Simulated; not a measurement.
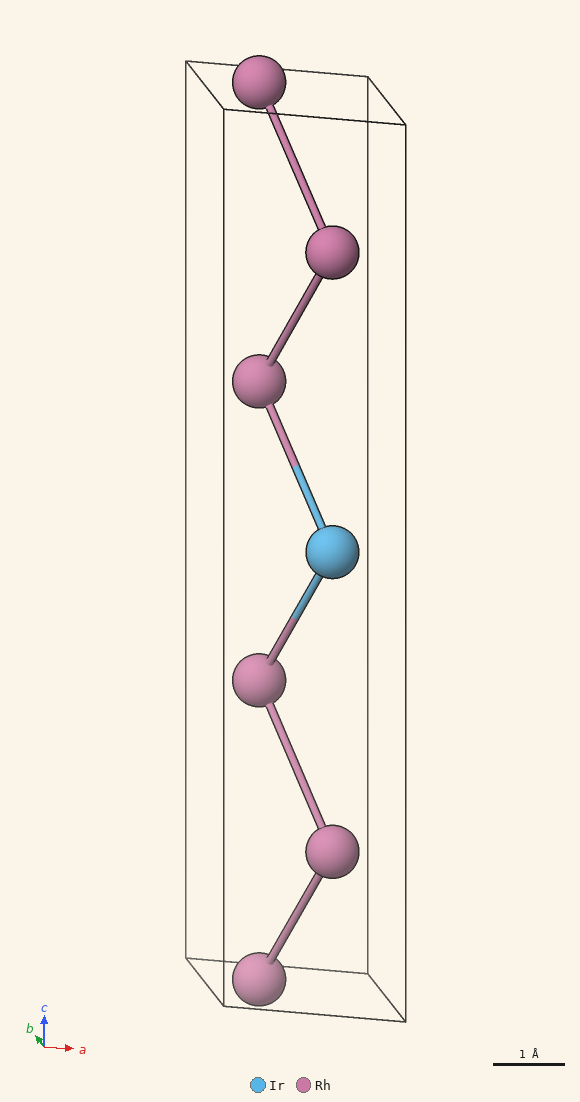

Crystal structure, ball-and-stick style, seen slightly off an axis. Atoms at the boundary of the conventional unit cell (the box) are drawn once for each face, edge or corner they touch.

IrRh$_{5}$, space group P-6m2 (No. 187), a = 2.728 Å, b = 2.728 Å, c = 13.191 Å, α = 90.00°, β = 90.00°, γ = 120.00°. Origin of the cell: a structure type filled with these elements by a generator (whether the compound takes this form wasn't checked). Earlier steps of the study, as a rule a relaxation of our own, may have changed the cell and positions, so they can lie some per cent off the listed ones. The program was used for an electronic-structure calculation on it.

This one geometry was computed with an electronic-structure code (DFT, plane waves, PAW) at three levels of theory: r2SCAN, PBE and PBE with spin-orbit coupling.

Which level gives the highest pressure at this volume, and what does that say about its equilibrium volume?

Answer. Highest: PBE (0.0 GPa) and PBE with spin-orbit coupling (0.3 GPa), which points to the largest equilibrium volume. Lowest, with the smallest volume: r2SCAN (-6.5 GPa). Levels within 0.5 GPa of each other can't be told apart.

How does the band gap change with the level of theory?

Answer. All levels give a metal.

Collect the results in a table.

Answer.
| level | cutoff (eV) | k-mesh of the run's cell | gap (eV) | pressure (GPa) |
| --- | --- | --- | --- | --- |
| r2SCAN | 500 | 18×18×4 | metal | -6.5 |
| PBE | 420 | 18×18×4 | metal | 0.0 |
| PBE with spin-orbit coupling | 420 | 18×18×4 | metal | 0.3 |

Gaps are taken on the k-mesh, the band path or extra points of each run.

Wall time of the runs with 6 atoms in the input: PBE single point, 28 s; r2SCAN single point, 50 s; PBE single point with spin-orbit coupling, 2 min. They ran on 4 threads of Intel Xeon 6975P-C (Granite Rapids). Launch command: `dft run input.yaml --threads 4 --pin off --max-ram 8192MiB --backend cpu --events-out ev --progress --plain --runs-dir out`. The times give a sense of scale, and aren't a controlled comparison. The hosts were shared, so the times are rough. The program was a development build.
